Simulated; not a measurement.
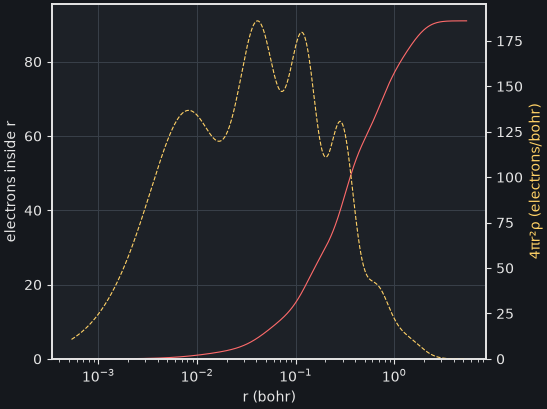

System: the plutonium ion Pu³⁺, configuration [Rn] 5f5. The calculation used the in-house radial solver at this level: scalar-relativistic Kohn-Sham, PBE, spin-unpolarised, spherical densities, finite nucleus.

```
Z 94
configuration [Rn] 5f5
relativity scalar-relativistic
functional pbe,pbe
spin unpolarised
nucleus finite rms 5.8948 fm
c 137.035999084
```

The plot shows the number of electrons inside radius r (solid) and the radial density 4πr²ρ (dashed).

> What does the plot show?

The count levels off at 91 electrons. Half of them lie within 0.327 bohr, 90 % within 1.28 bohr and 99 % within 2.43 bohr. The radial density has minima at 0.0166, 0.0725 and 0.202 bohr, where the count stands at 1.8, 10.8 and 30.1; these part the shells that the density resolves.

Cost: the run behind this took 0.22 s on one thread (processor not recorded).
